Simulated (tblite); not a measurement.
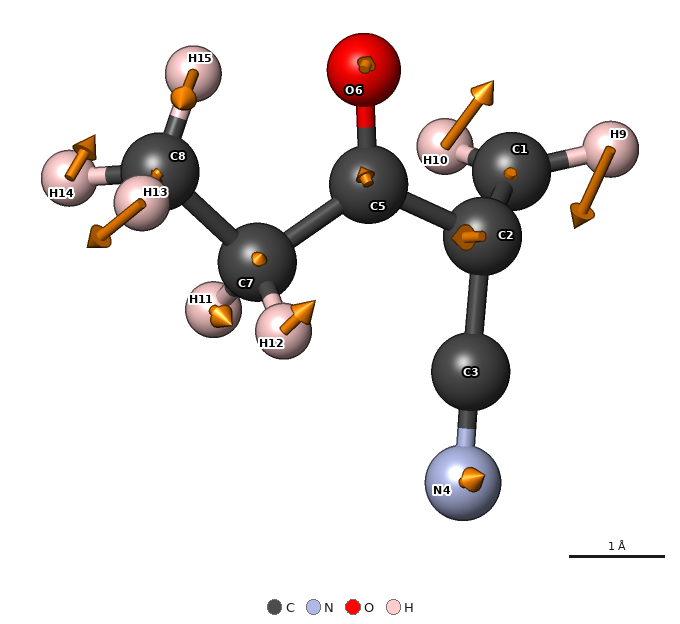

This is a relaxation of C$_{6}$H$_{7}$NO (charge +1, multiplicity 2). The starting structure is drawn; orange arrows show the displacements, at their true length. The two geometries are superimposed by the best rigid fit.

A ball-and-stick model, seen from a free direction.

All numbers below come from GFN2-xTB geometry optimisation, gas phase (tblite). 

### Atoms of which element are displaced furthest, and by how much?

Hydrogen: up to 1.08 Å, against 0.50 Å for carbon.

### What did the optimiser do to the structure, and how much energy did it gain?

The energy falls by 240.0 kJ/mol in 113 geometry steps. The largest move after the best rigid fit is that of H9, 1.08 Å. By element the largest moves are H 1.08 Å, C 0.50 Å, N 0.38 Å, O 0.23 Å. Among the contacts that change: C1–C2 1.483 → 1.329 Å, C2–C5 1.477 → 1.530 Å, C5–O6 1.225 → 1.179 Å, C3–N4 1.179 → 1.142 Å. Among the angles between lasting bonds that change: C2–C5–C7 124.0° → 112.0°, O6–C5–C7 117.5° → 126.5°, C1–C2–C3 114.6° → 123.3°. Among other motions, groups turn about C7–C8 by about 60°.

The GFN2-xTB geometry optimisation behind this (15 atoms in its input) took 0.72 s on one thread of Arm Neoverse V1, with a peak memory of 0.17 GiB. The host was shared, so the time is rough.
